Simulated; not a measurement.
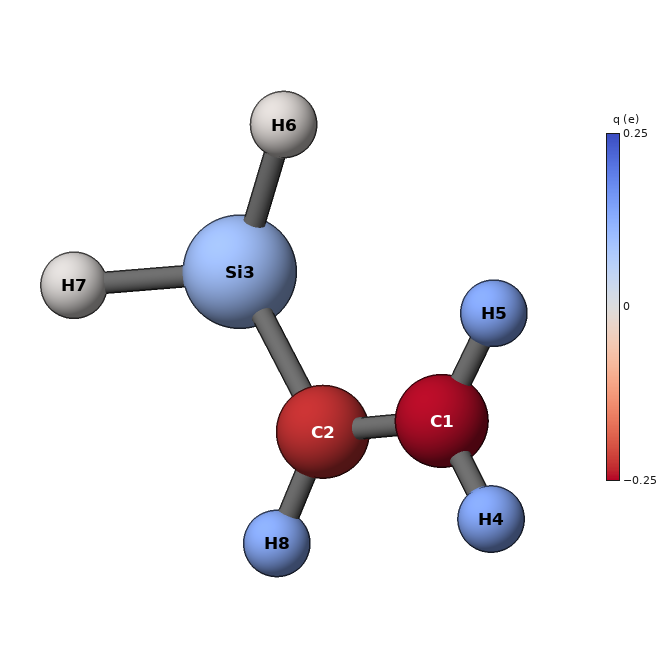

Atoms are coloured by their Mulliken charges. Charge 0, doublet. The geometry was computed by an optimisation with PBE0-D4/def2-TZVP. No frequency run is at hand to confirm it as a minimum. Properties computed with UKS PBE0-D4/def2-TZVP.

Give the Mulliken charges atom by atom.

```json
{"atom": "C1", "value (e)": "−0.25"}
{"atom": "C2", "value (e)": "−0.23"}
{"atom": "Si3", "value (e)": "0.09"}
{"atom": "H4", "value (e)": "0.13"}
{"atom": "H5", "value (e)": "0.13"}
{"atom": "H6", "value (e)": "−0.01"}
{"atom": "H7", "value (e)": "0.00"}
{"atom": "H8", "value (e)": "0.13"}
```

Mulliken values depend strongly on the basis set and can even reverse the polarity of a bond.

Timing: the PBE0-D4/def2-TZVP run behind this (8 atoms in its input) took 20 s on 2 threads of Arm Neoverse V2. The host was shared with other jobs. The program was a development build.
